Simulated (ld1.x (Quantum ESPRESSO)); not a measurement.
# Pseudopotential generation for Dy: RRKJ, PBE, part 2 of 2

Do these settings give a usable potential? It is generated, then checked for transferability, scattering, ghosts and hardness.

ld1.x (Quantum ESPRESSO) 7.5; PBE, scalar-relativistic. Step numbers count through all parts.

## 3. Configuration tests

File Dy.test.in:

```
 &input
   title='Dy', zed=66., rel=1, dft='PBE', iswitch=2,
   config='[Xe] 4f10 5d0 6s2 6p0'
 /
 &test
   file_pseudo='Dy.UPF', nconf=8,
   configts(1)='4f10 5s2 5p6 5d0 6s2 6p0',
   configts(2)='4f10 5s2 5p6 5d0 6s1 6p0',
   configts(3)='4f10 5s2 5p6 5d0 6s0 6p0',
   configts(4)='4f9 5s2 5p6 5d0 6s0 6p0',
   configts(5)='4f10 5s2 5p6 5d0 6s0 6p1',
   configts(6)='4f9 5s2 5p6 5d1 6s2 6p0',
   configts(7)='4f10 5s2 5p5 5d0 6s2 6p0',
   configts(8)='4f10 5s1 5p6 5d0 6s2 6p0'
 /
```

Command:

```sh
$ ld1.x < Dy.test.in > Dy.test.out
```

Dy.test.out, the pseudopotential blocks:

```text
     ---------------------- Testing the pseudopotential ----------------------

     Dy
     scalar relativistic calculation

     atomic number is 66.00   valence charge is 20.00
     dft =PBE   lsd =0 sic =0 latt =0  beta=0.20 tr2=1.0E-14
     mesh =1265 r(mesh) = 100.51885 xmin = -7.00 dx = 0.01250

     n l     nl             e AE (Ry)        e PS (Ry)    De AE-PS (Ry)
     4 3     4F   1(10.00)       -0.22844       -0.22844        0.00000
     1 0     5S   1( 2.00)       -3.59539       -3.59540        0.00001
     2 1     5P   1( 6.00)       -1.86308       -1.86308        0.00000
     3 2     5D   1( 0.00)       -0.08603       -0.08603        0.00000
     2 0     6S   1( 2.00)       -0.27532       -0.28840        0.01307  !
     3 1     6P   1( 0.00)       -0.08520       -0.08603        0.00082

     eps = 5.2E-15  iter = 22

     Etot =  -24314.518395 Ry,  -12157.259197 Ha, -330815.875713 eV
     Etotps =  -390.892754 Ry,    -195.446377 Ha,   -5318.366853 eV

     Ekin =     372.005461 Ry,     186.002731 Ha,    5061.392147 eV
     Encl =    -582.226383 Ry,    -291.113192 Ha,   -7921.593497 eV
     Ehrt =     281.515040 Ry,     140.757520 Ha,    3830.207243 eV
     Ecxc =    -139.094169 Ry,     -69.547084 Ha,   -1892.472574 eV
     (Ecc =     -93.085500 Ry,     -46.542750 Ha,   -1266.492751 eV)
     Epseu=    -323.092703 Ry,    -161.546352 Ha,   -4395.900172 eV

     ---------------------- End of pseudopotential test ----------------------

     ---------------------- Testing the pseudopotential ----------------------

     Dy
     scalar relativistic calculation

     atomic number is 66.00   valence charge is 20.00
     dft =PBE   lsd =0 sic =0 latt =0  beta=0.20 tr2=1.0E-14
     mesh =1265 r(mesh) = 100.51885 xmin = -7.00 dx = 0.01250

     n l     nl             e AE (Ry)        e PS (Ry)    De AE-PS (Ry)
     4 3     4F   1(10.00)       -0.70108       -0.72152        0.02043  !
     1 0     5S   1( 2.00)       -4.07295       -4.09237        0.01942  !
     2 1     5P   1( 6.00)       -2.33947       -2.35821        0.01874  !
     3 2     5D   1( 0.00)       -0.50446       -0.52494        0.02048  !
     2 0     6S   1( 1.00)       -0.65008       -0.69448        0.04440  !
     3 1     6P   1( 0.00)       -0.39881       -0.42950        0.03069  !

     eps = 2.7E-15  iter = 23

     Etot =  -24314.060091 Ry,  -12157.030046 Ha, -330809.640177 eV
     Etotps =  -390.406304 Ry,    -195.203152 Ha,   -5311.748365 eV
     dEtot_ae =       0.458303 Ry
     dEtot_ps =       0.486450 Ry,   Delta E=      -0.028147 Ry

     Ekin =     372.593037 Ry,     186.296518 Ha,    5069.386520 eV
     Encl =    -572.333223 Ry,    -286.166611 Ha,   -7786.990191 eV
     Ehrt =     271.953902 Ry,     135.976951 Ha,    3700.121332 eV
     Ecxc =    -138.721834 Ry,     -69.360917 Ha,   -1887.406698 eV
     (Ecc =     -93.085500 Ry,     -46.542750 Ha,   -1266.492751 eV)
     Epseu=    -323.898186 Ry,    -161.949093 Ha,   -4406.859329 eV

     ---------------------- End of pseudopotential test ----------------------

     ---------------------- Testing the pseudopotential ----------------------

     Dy
     scalar relativistic calculation

     atomic number is 66.00   valence charge is 20.00
     dft =PBE   lsd =0 sic =0 latt =0  beta=0.20 tr2=1.0E-14
     mesh =1265 r(mesh) = 100.51885 xmin = -7.00 dx = 0.01250

     n l     nl             e AE (Ry)        e PS (Ry)    De AE-PS (Ry)
     4 3     4F   1(10.00)       -1.25505       -1.29592        0.04086  !
     1 0     5S   1( 2.00)       -4.63290       -4.67005        0.03716  !
     2 1     5P   1( 6.00)       -2.89505       -2.93123        0.03618  !
     3 2     5D   1( 0.00)       -0.99648       -1.03545        0.03897  !
     2 0     6S   1( 0.00)       -1.06688       -1.15001        0.08313  !
     3 1     6P   1( 0.00)       -0.74504       -0.82866        0.08362  !

     eps = 4.3E-15  iter = 14

     Etot =  -24313.202567 Ry,  -12156.601283 Ha, -330797.972961 eV
     Etotps =  -389.487453 Ry,    -194.743727 Ha,   -5299.246762 eV
     dEtot_ae =       1.315828 Ry
     dEtot_ps =       1.405301 Ry,   Delta E=      -0.089473 Ry

     Ekin =     373.423065 Ry,     186.711533 Ha,    5080.679632 eV
     Encl =    -560.797621 Ry,    -280.398811 Ha,   -7630.040336 eV
     Ehrt =     261.333025 Ry,     130.666512 Ha,    3555.616939 eV
     Ecxc =    -138.307852 Ry,     -69.153926 Ha,   -1881.774193 eV
     (Ecc =     -93.085500 Ry,     -46.542750 Ha,   -1266.492751 eV)
     Epseu=    -325.138070 Ry,    -162.569035 Ha,   -4423.728804 eV

     ---------------------- End of pseudopotential test ----------------------

     ---------------------- Testing the pseudopotential ----------------------

     Dy
     scalar relativistic calculation

     atomic number is 66.00   valence charge is 20.00
     dft =PBE   lsd =0 sic =0 latt =0  beta=0.20 tr2=1.0E-14
     mesh =1265 r(mesh) = 100.51885 xmin = -7.00 dx = 0.01250

     n l     nl             e AE (Ry)        e PS (Ry)    De AE-PS (Ry)
     4 3     4F   1( 9.00)       -2.54933       -2.61013        0.06081  !
     1 0     5S   1( 2.00)       -5.75513       -5.79163        0.03650  !
     2 1     5P   1( 6.00)       -3.94152       -3.97423        0.03272  !
     3 2     5D   1( 0.00)       -1.82714       -1.82305       -0.00409
     2 0     6S   1( 0.00)       -1.69822       -1.81045        0.11223  !
     3 1     6P   1( 0.00)       -1.28231       -1.38007        0.09776  !

     eps = 2.6E-15  iter = 23

     Etot =  -24311.316641 Ry,  -12155.658320 Ha, -330772.313629 eV
     Etotps =  -387.554812 Ry,    -193.777406 Ha,   -5272.951834 eV
     dEtot_ae =       3.201754 Ry
     dEtot_ps =       3.337942 Ry,   Delta E=      -0.136188 Ry

     Ekin =     357.591605 Ry,     178.795802 Ha,    4865.281635 eV
     Encl =    -537.266512 Ry,    -268.633256 Ha,   -7309.883281 eV
     Ehrt =     240.071213 Ry,     120.035606 Ha,    3266.335251 eV
     Ecxc =    -136.594360 Ry,     -68.297180 Ha,   -1858.460947 eV
     (Ecc =     -93.085500 Ry,     -46.542750 Ha,   -1266.492751 eV)
     Epseu=    -311.356757 Ry,    -155.678379 Ha,   -4236.224493 eV

     ---------------------- End of pseudopotential test ----------------------

     ---------------------- Testing the pseudopotential ----------------------

     Dy
     scalar relativistic calculation

     atomic number is 66.00   valence charge is 20.00
     dft =PBE   lsd =0 sic =0 latt =0  beta=0.20 tr2=1.0E-14
     mesh =1265 r(mesh) = 100.51885 xmin = -7.00 dx = 0.01250

     n l     nl             e AE (Ry)        e PS (Ry)    De AE-PS (Ry)
     4 3     4F   1(10.00)       -0.80020       -0.82547        0.02526  !
     1 0     5S   1( 2.00)       -4.17548       -4.19776        0.02227  !
     2 1     5P   1( 6.00)       -2.43991       -2.46106        0.02115  !
     3 2     5D   1( 0.00)       -0.58012       -0.59893        0.01881  !
     2 0     6S   1( 0.00)       -0.70716       -0.75008        0.04292  !
     3 1     6P   1( 1.00)       -0.45169       -0.47334        0.02164  !

     eps = 8.1E-15  iter = 16

     Etot =  -24313.806579 Ry,  -12156.903289 Ha, -330806.190960 eV
     Etotps =  -390.135384 Ry,    -195.067692 Ha,   -5308.062310 eV
     dEtot_ae =       0.711816 Ry
     dEtot_ps =       0.757370 Ry,   Delta E=      -0.045554 Ry

     Ekin =     373.327313 Ry,     186.663657 Ha,    5079.376856 eV
     Encl =    -570.269239 Ry,    -285.134619 Ha,   -7758.908263 eV
     Ehrt =     270.013757 Ry,     135.006878 Ha,    3673.724316 eV
     Ecxc =    -138.635158 Ry,     -69.317579 Ha,   -1886.227413 eV
     (Ecc =     -93.085500 Ry,     -46.542750 Ha,   -1266.492751 eV)
     Epseu=    -324.572057 Ry,    -162.286029 Ha,   -4416.027805 eV

     ---------------------- End of pseudopotential test ----------------------

     ---------------------- Testing the pseudopotential ----------------------

     Dy
     scalar relativistic calculation

     atomic number is 66.00   valence charge is 20.00
     dft =PBE   lsd =0 sic =0 latt =0  beta=0.20 tr2=1.0E-14
     mesh =1265 r(mesh) = 100.51885 xmin = -7.00 dx = 0.01250

     n l     nl             e AE (Ry)        e PS (Ry)    De AE-PS (Ry)
     4 3     4F   1( 9.00)       -0.67532       -0.71212        0.03680  !
     1 0     5S   1( 2.00)       -3.88282       -3.89607        0.01325  !
     2 1     5P   1( 6.00)       -2.09553       -2.10309        0.00756  !
     3 2     5D   1( 1.00)       -0.16991       -0.15626       -0.01365  !
     2 0     6S   1( 2.00)       -0.31344       -0.33228        0.01884  !
     3 1     6P   1( 0.00)       -0.09788       -0.09819        0.00031

     eps = 3.7E-15  iter = 17

     Etot =  -24314.196753 Ry,  -12157.098376 Ha, -330811.499548 eV
     Etotps =  -390.552788 Ry,    -195.276394 Ha,   -5313.741376 eV
     dEtot_ae =       0.321642 Ry
     dEtot_ps =       0.339966 Ry,   Delta E=      -0.018324 Ry

     Ekin =     357.500946 Ry,     178.750473 Ha,    4864.048163 eV
     Encl =    -575.427196 Ry,    -287.713598 Ha,   -7829.085847 eV
     Ehrt =     274.656793 Ry,     137.328396 Ha,    3736.896036 eV
     Ecxc =    -138.093071 Ry,     -69.046535 Ha,   -1878.851944 eV
     (Ecc =     -93.085500 Ry,     -46.542750 Ha,   -1266.492751 eV)
     Epseu=    -309.190259 Ry,    -154.595130 Ha,   -4206.747785 eV

     ---------------------- End of pseudopotential test ----------------------

     ---------------------- Testing the pseudopotential ----------------------

     Dy
     scalar relativistic calculation

     atomic number is 66.00   valence charge is 20.00
     dft =PBE   lsd =0 sic =0 latt =0  beta=0.20 tr2=1.0E-14
     mesh =1265 r(mesh) = 100.51885 xmin = -7.00 dx = 0.01250

     n l     nl             e AE (Ry)        e PS (Ry)    De AE-PS (Ry)
     4 3     4F   1(10.00)       -1.07009       -1.05974       -0.01036  !
     1 0     5S   1( 2.00)       -4.43336       -4.43361        0.00025
     2 1     5P   1( 5.00)       -2.66403       -2.66676        0.00272
     3 2     5D   1( 0.00)       -0.70059       -0.69055       -0.01004  !
     2 0     6S   1( 2.00)       -0.76480       -0.79497        0.03017  !
     3 1     6P   1( 0.00)       -0.47122       -0.48363        0.01242  !

     eps = 6.0E-15  iter = 20

     Etot =  -24312.267881 Ry,  -12156.133940 Ha, -330785.255911 eV
     Etotps =  -388.637673 Ry,    -194.318837 Ha,   -5287.684916 eV
     dEtot_ae =       2.250514 Ry
     dEtot_ps =       2.255081 Ry,   Delta E=      -0.004567 Ry

     Ekin =     375.984013 Ry,     187.992006 Ha,    5115.523098 eV
     Encl =    -563.857862 Ry,    -281.928931 Ha,   -7671.677031 eV
     Ehrt =     265.825845 Ry,     132.912923 Ha,    3616.744877 eV
     Ecxc =    -138.416532 Ry,     -69.208266 Ha,   -1883.252856 eV
     (Ecc =     -93.085500 Ry,     -46.542750 Ha,   -1266.492751 eV)
     Epseu=    -328.173138 Ry,    -164.086569 Ha,   -4465.023004 eV

     ---------------------- End of pseudopotential test ----------------------

     ---------------------- Testing the pseudopotential ----------------------

     Dy
     scalar relativistic calculation

     atomic number is 66.00   valence charge is 20.00
     dft =PBE   lsd =0 sic =0 latt =0  beta=0.20 tr2=1.0E-14
     mesh =1265 r(mesh) = 100.51885 xmin = -7.00 dx = 0.01250

     n l     nl             e AE (Ry)        e PS (Ry)    De AE-PS (Ry)
     4 3     4F   1(10.00)       -1.13864       -1.12770       -0.01094  !
     1 0     5S   1( 1.00)       -4.48351       -4.48025       -0.00326
     2 1     5P   1( 6.00)       -2.70414       -2.70397       -0.00017
     3 2     5D   1( 0.00)       -0.71667       -0.70130       -0.01537  !
     2 0     6S   1( 2.00)       -0.76800       -0.79915        0.03115  !
     3 1     6P   1( 0.00)       -0.47213       -0.48468        0.01256  !

     eps = 3.5E-16  iter = 19

     Etot =  -24310.494106 Ry,  -12155.247053 Ha, -330761.122480 eV
     Etotps =  -386.866108 Ry,    -193.433054 Ha,   -5263.581543 eV
     dEtot_ae =       4.024288 Ry
     dEtot_ps =       4.026646 Ry,   Delta E=      -0.002358 Ry

     Ekin =     379.606304 Ry,     189.803152 Ha,    5164.806879 eV
     Encl =    -562.452203 Ry,    -281.226101 Ha,   -7652.552068 eV
     Ehrt =     264.840988 Ry,     132.420494 Ha,    3603.345208 eV
     Ecxc =    -138.309671 Ry,     -69.154836 Ha,   -1881.798944 eV
     (Ecc =     -93.085500 Ry,     -46.542750 Ha,   -1266.492751 eV)
     Epseu=    -330.551526 Ry,    -165.275763 Ha,   -4497.382618 eV

     ---------------------- End of pseudopotential test ----------------------
```

The tests as a table, with energies relative to 4f10 5s2 5p6 5d0 6s2 6p0.

| valence configuration | charge | ΔE all-electron (eV) | error AE − PS (meV) |
| --- | --- | --- | --- |
| 4f10 5s2 5p6 5d0 6s1 6p0 | +1 | 6.236 | -383 |
| 4f10 5s2 5p6 5d0 6s0 6p0 | +2 | 17.903 | -1217 |
| 4f9 5s2 5p6 5d0 6s0 6p0 | +3 | 43.562 | -1853 |
| 4f10 5s2 5p6 5d0 6s0 6p1 | +1 | 9.685 | -620 |
| 4f9 5s2 5p6 5d1 6s2 6p0 | 0 | 4.376 | -249 |
| 4f10 5s2 5p5 5d0 6s2 6p0 | +1 | 30.620 | -62 |
| 4f10 5s1 5p6 5d0 6s2 6p0 | +1 | 54.753 | -32 |

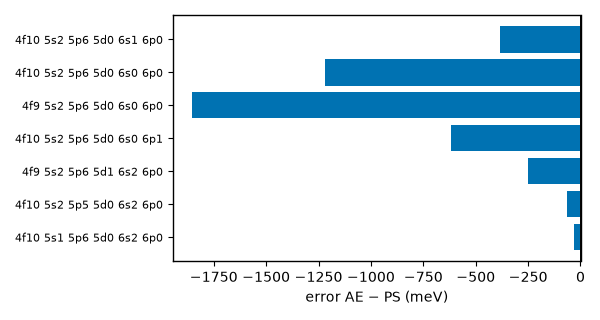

Error of the potential in each test configuration.

## 4. Logarithmic derivatives

Taken from the files of the generation run. The phase is arctan(r·u′/u) with u = r·R, unwrapped, with energies in Ry. A pole is an energy at which the radial function vanishes at the test radius. The pseudo phase is shifted by a multiple of π to meet the all-electron one at the reference energy. Levels narrower than the energy grid can be missing from the poles. The last column is the largest difference on the grid between −1 and +1 Ry.

| channel | radius (bohr) | reference (Ry) | poles AE | poles PS | window around the reference with phases within 0.05 rad (Ry) | largest difference near zero (rad) |
| --- | --- | --- | --- | --- | --- | --- |
| s | 4.02 | -3.60 | -3.59, 0.47, 4.12 | -3.59, 0.39, 3.65 | below -0.5 | 0.137 |
| p | 4.02 | -1.86 | -1.85, 1.20 | -1.85, 1.18, 4.95 | below 2.4 | 0.022 |
| d | 4.02 | -0.09 | 0.17, 2.64 | 0.17, 3.14 | below 0.8 | 0.044 |
| f | 4.02 | -0.23 | -0.23, 1.90, 4.88 | -0.23, 1.91 | below 3.0 | 0.002 |

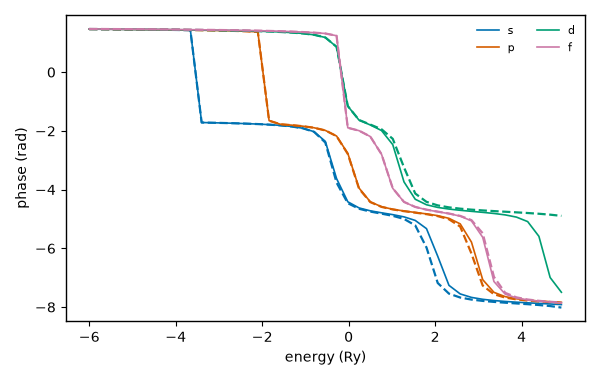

All-electron (solid) and pseudo (dashed) phases against energy.

## 5. Plane-wave convergence, by spherical Bessel functions

A separate test, outside the generator: the pseudo-atom's Hamiltonian at the reference potential is diagonalised in spherical Bessel functions j_l(qr) that vanish at 20 bohr, with q² up to the cutoff.

All-electron valence levels (Ry): 5p -1.8631, 6p -0.0852, 5d -0.0860, 4f -0.2284, 5s -3.5954, 6s -0.2753. The lowest levels of each channel (Ry) by cutoff; the last column sums, over occupied levels, occupation times the distance from the level at 400 Ry. A positive value at high cutoff is not a bound level.

```
cutoff (Ry)     p #1     p #2     d #1     f #1     s #1     s #2  Σ f·Δε (mRy)
          8  -1.7596  -0.0779  -0.0772   0.0947  -3.2774  -0.2647        4535.2
         18  -1.8550  -0.0852  -0.0860   0.0947  -3.5345  -0.2805        3416.7
         35  -1.8630  -0.0859  -0.0860   0.0947  -3.5797  -0.2874        3264.6
         55  -1.8631  -0.0860  -0.0860   0.0947  -3.5938  -0.2882        3234.5
         90  -1.8631  -0.0860  -0.0860   0.0947  -3.5951  -0.2884        3231.2
        140  -1.8631  -0.0860  -0.0860   0.0947  -3.5954  -0.2884        3230.4
        230  -1.8631  -0.0860  -0.0860  -0.1548  -3.5954  -0.2884         735.8
        400  -1.8631  -0.0860  -0.0860  -0.2284  -3.5954  -0.2884           0.0
```

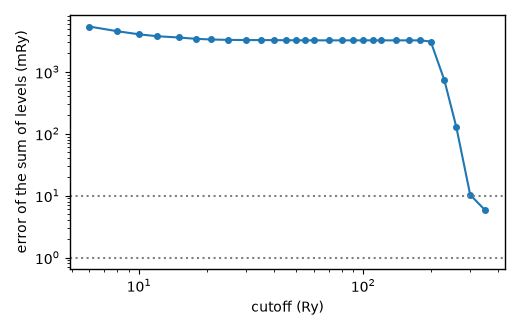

Occupation-weighted error of the valence levels against the cutoff; the dotted lines mark 10 and 1 mRy.

The sum stays within 10 mRy only somewhere over 300 Ry and within 1 mRy only somewhere over 300 Ry. The sum leaves out empty levels, which can need more. Ghost test: no level below the all-electron spectrum of its channel (p, d, f, s tested).

## 6. Summary of results

What follows sums up all 2 parts.

```
                                                quantity                                   value
               cutoffs for 10 and 1 mRy, occupied levels             over 300 Ry and over 300 Ry
                                            bound ghosts                              none found
                       largest miss of a reference level                            178 meV (6s)
                            largest test error (AE − PS)  -1853 meV, for 4f9 5s2 5p6 5d0 6s0 6p0
largest phase difference near zero energy, channels read                               0.137 rad
```

Already in the reference configuration the 6s level is off by 178 meV; it has no partial wave or projector of its own. By total energies transferability is poor: the largest error is 1853 meV on 43.6 eV, for 4f9 5s2 5p6 5d0 6s0 6p0. The potential is very hard: the looser tolerance needs over 300 Ry. The slowest occupied level is 4f: taken alone it needs over 300 Ry to come within 1 mRy, against 60 Ry for 5s. It is free of bound ghosts as far as tested. Of the channels read, s scatters worst near zero energy, by up to 0.14 rad. All of this concerns the isolated atom, not yet a solid.

Cost: the calculation behind this took 1.9 s of wall time on one thread of Arm Neoverse V2. The machine was shared with other jobs, which can slow a run.
